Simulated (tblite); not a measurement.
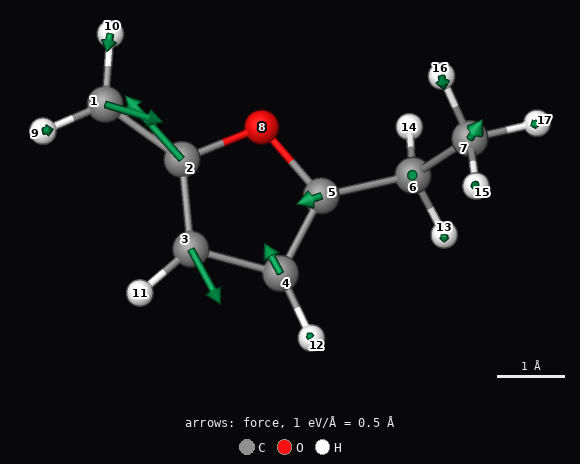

Starting geometry of C$_{7}$H$_{9}$O (multiplicity 2) with the computed forces as green arrows. The picture is a ball-and-stick view, seen face on.

Method: GFN2-xTB geometry optimisation, gas phase (tblite 0.8.0). 

Question: Is this structure relaxed? If not, where do the atoms go?

Answer: It isn't relaxed: the largest force vector, on C2, is 2.59 eV/Å. The final displacements follow the starting forces only in part (cosine between the two patterns 0.43). The energy falls by 14.6 kJ/mol in 38 geometry steps. The largest move after the best rigid fit is that of H9, 0.061 Å. Largest moves by element: H 0.061 Å, C 0.050 Å, O 0.036 Å. Some distances before and after: C1–C2 1.424 → 1.363 Å, C2–C3 1.375 → 1.414 Å, C3–C4 1.424 → 1.393 Å, C1–H10 1.090 → 1.073 Å. Bond angles that change, for instance: H13–C6–H14 106.7° → 108.9°, C2–C1–H10 118.8° → 121.0°, C4–C3–H11 125.9° → 128.0°.

Timing: the GFN2-xTB geometry optimisation behind this (17 atoms in its input) took 0.16 s (wall time) on one thread of Arm Neoverse V2, with a peak memory of 0.18 GiB. The host was shared, so the time is rough.
